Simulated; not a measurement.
# Ti₂CO₂ MXene monolayer: how its atoms lie

Ti₂CO₂ MXene monolayer; a = 3.010 Å in the plane. This is the relaxed structure, by PBE with D3(BJ) dispersion.

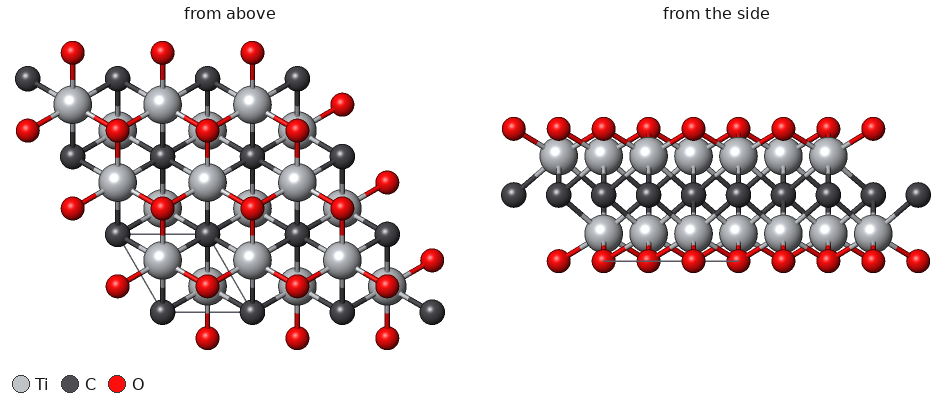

From bottom to top the planes hold O, Ti, C, Ti, O, and the layer measures 4.43 Å from the lowest to the highest nuclei. Each Ti has three O and three C neighbours, 1.96–2.17 Å away, at the corners of a distorted octahedron. Seen from above, the upper and lower neighbours of Ti show at different places, turned by about 60°, which tells the octahedron from a prism.
